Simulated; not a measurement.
# FeCo/LiF/Pt, plane by plane

A film of LiF between FeCo and Pt, with empty space beyond the electrodes. The picture shows the structure after relaxing the atoms with PBE.

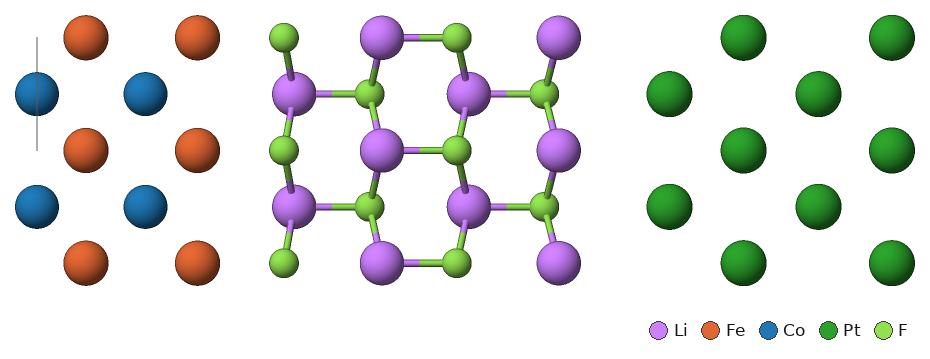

LiF has the rock-salt structure here. Left to right the picture shows four planes of FeCo, four planes that hold Li and F, and four planes of Pt. From its first to its last plane the LiF film measures 6.66 Å. Next to it the electrodes' nearest planes stand 2.32 Å away on the left and 2.99 Å on the right. The film's planes are no longer flat: the atoms of one plane differ in height by up to 0.37 Å. To share one net in the plane, the materials are stretched (+) or compressed (−) along the interface: FeCo by +0.7 %, LiF by −0.7 % and Pt by +1.8 %.

| plane | atoms | distance to the next (Å) |
| --- | --- | --- |
| 1 | 1 Co | 1.24 |
| 2 | 1 Fe | 1.51 |
| 3 | 1 Co | 1.32 |
| 4 | 1 Fe | 2.32 |
| 5 | 1 F and 1 Li | 2.20 |
| 6 | 1 F and 1 Li | 2.21 |
| 7 | 1 F and 1 Li | 2.25 |
| 8 | 1 F and 1 Li | 2.99 |
| 9 | 1 Pt | 1.88 |
| 10 | 1 Pt | 1.90 |
| 11 | 1 Pt | 1.86 |
| 12 | 1 Pt |  |

Cost of the run (relaxation of atoms, PBE, spin-polarised, Li2FeCoPt2F2, 16 atoms, k-mesh 8×8×1, cutoff 420 eV): 5.7 min of wall time on 4 threads of Arm Neoverse V1, shared host.
